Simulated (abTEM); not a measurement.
# Electron beams through Mg along [100]

Mg, hexagonal, space group P6₃/mmc (No. 194), a = 3.190 Å and c = 5.188 Å. A parallel beam of 100 keV electrons enters along [100]; the intensities behind ever thicker crystals come from a multislice simulation (abTEM), averaged over 3 snapshots of vibrating atoms. Each diffracted beam stands for itself alone; its equivalents by symmetry are as strong.

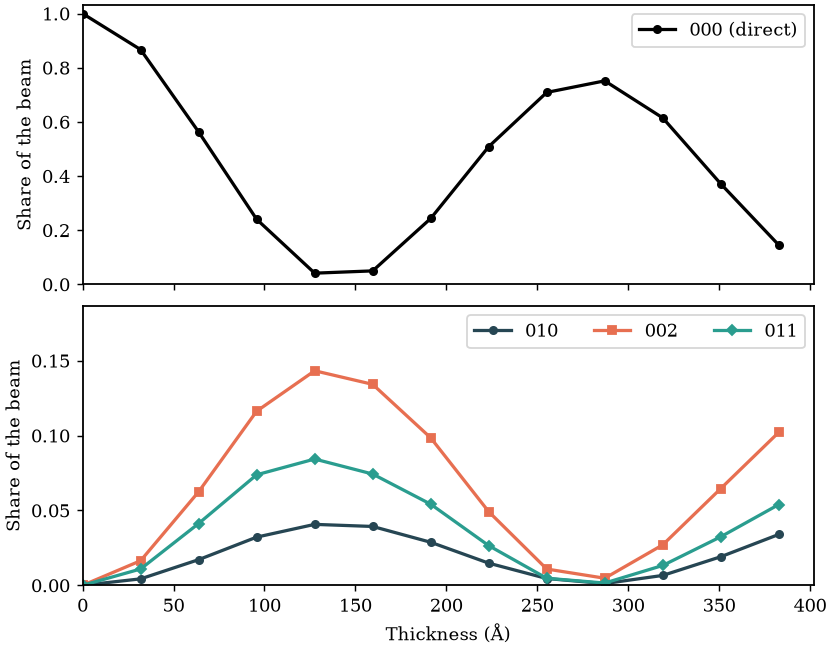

The direct beam falls to 4 % near 128 Å and is back at 75 % near 287 Å. This swing comes from repeated scattering: what leaves the direct beam returns to it further down. The strongest diffracted beam, 002, reaches 14.3 % at 128 Å.

Cost of the run (abTEM, diffraction pattern, Mg): 56 s of wall time on 1 thread of Intel Xeon Platinum 8259CL at 2.50GHz (Skylake/Cascade Lake), shared host.
